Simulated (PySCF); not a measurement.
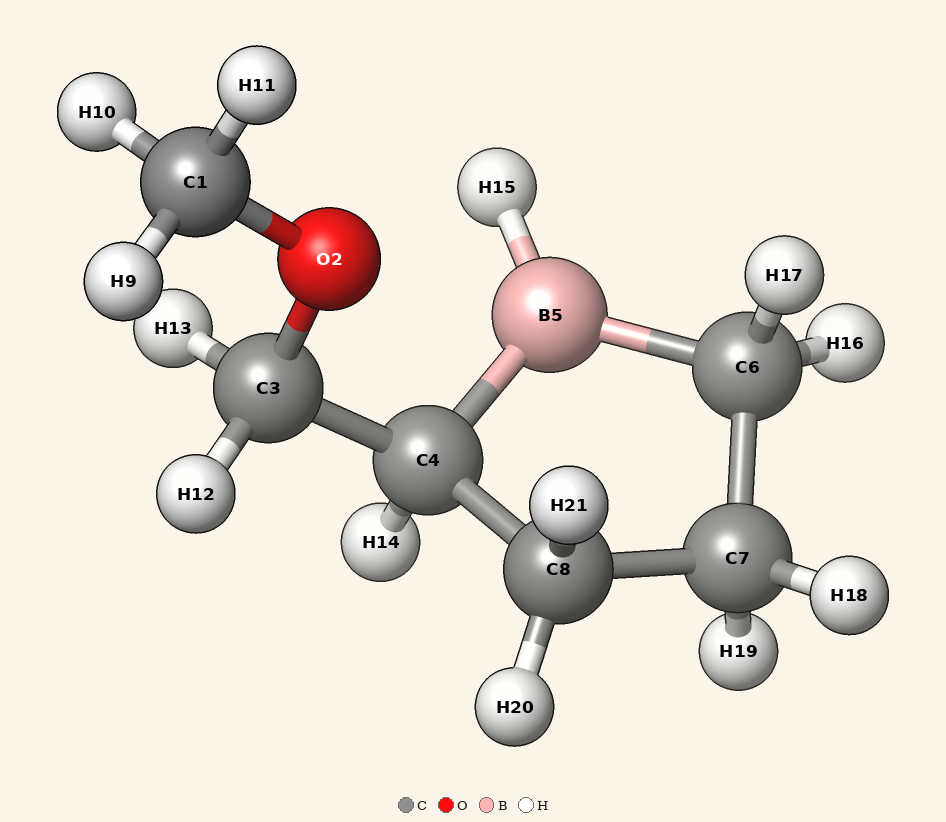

The computed structure is the end point of a PBE0-D3(BJ)/def2-SVP optimisation. No frequency run is at hand to confirm it as a minimum. Method: delta-SCF UKS SCAN, pcX-2 on the ionised atom, pcseg-1 elsewhere, spin-free X2C (PySCF 2.14.0).

Give the core-electron binding energies (to vacuum) of C1 1s, O2 1s, C3 1s, C4 1s, B5 1s, C6 1s, C7 1s, C8 1s.

| atom | level | binding energy (eV) |
| --- | --- | --- |
| C1 | 1s | 292.1 |
| O2 | 1s | 538.2 |
| C3 | 1s | 291.8 |
| C4 | 1s | 289.8 |
| B5 | 1s | 195.3 |
| C6 | 1s | 289.8 |
| C7 | 1s | 290.2 |
| C8 | 1s | 290.1 |

Timing: the PySCF run behind this (21 atoms in its input) took 6.8 min (wall time) on one thread of Arm Neoverse N1, with a peak memory of 0.79 GiB. The host was shared, so the time is rough.
